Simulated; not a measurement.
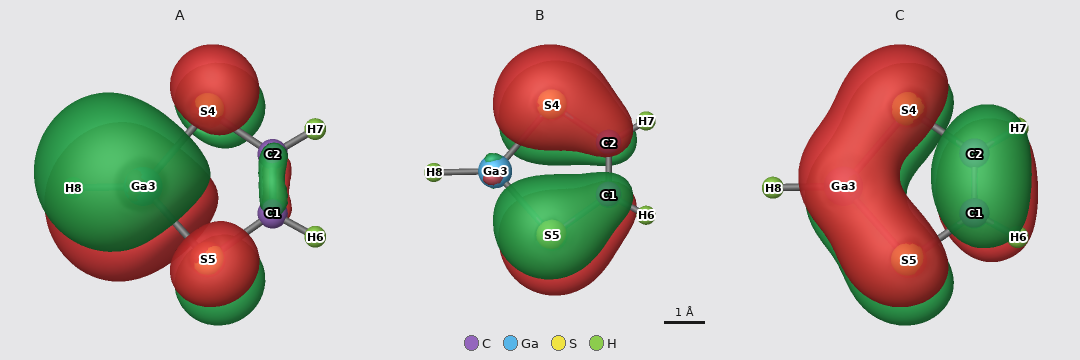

The picture shows: C2H3GaS2 (SMILES C1=C[S][GaH][S]1). Three frontier orbitals at ±0.06 Å⁻³ᐟ² (green and red are the two phases), in no order.

Geometry: B3LYP-D3(BJ)/def2-SVP.

Level of theory: isolated molecule in a Gaussian basis; Kohn-Sham density functional theory, functional PBE0.

```xyz
8

C    -0.2804    0.5741   -1.1938
C     0.9177    0.0590   -0.8468
Ga   -0.7961   -0.6059    1.4594
S     1.2652   -0.7924    0.6573
S    -1.7444    0.5016   -0.2143
H    -0.4028    1.0878   -2.1509
H     1.7733    0.1522   -1.5206
H    -1.3969   -1.1031    2.7957
```

> Which picture is the HOMO−1, the HOMO and the LUMO?

B is the HOMO−1 (−8.00 eV). By Hirshfeld shares it lies mainly on S4 (about 40 %), S5 (about 40 %), C2 (about 5 %) and C1 (about 5 %); it changes sign across the molecular plane (π type). C is the HOMO (−6.43 eV). Its weight (Hirshfeld) is mainly on S4 (about 20 %), S5 (about 20 %), C2 (about 20 %), C1 (about 20 %) and Ga3 (about 15 %); it changes sign across the molecular plane (π type); π-bonding across C1–C2, Ga3–S4 and Ga3–S5; π-antibonding (a node) across C1–S5 and C2–S4. A is the LUMO (−1.28 eV). By Hirshfeld shares it lies mainly on Ga3 (about 65 %), S4 (about 10 %), S5 (about 10 %) and H8 (about 5 %); it changes sign across the molecular plane (π type).

> What is the HOMO–LUMO gap?

5.15 eV between the orbital energies.

Time and hardware: the run behind this (8 atoms in its input) took 27 s of wall time on 2 threads of Intel Xeon at 2.5 GHz (Skylake/Cascade Lake). The command was `dft run input.yaml --threads 2 --pin off --max-ram 4350MiB --events-out events.jsonl --progress --plain --runs-dir runs`. The host was shared, so the time is rough. The program was a development build.
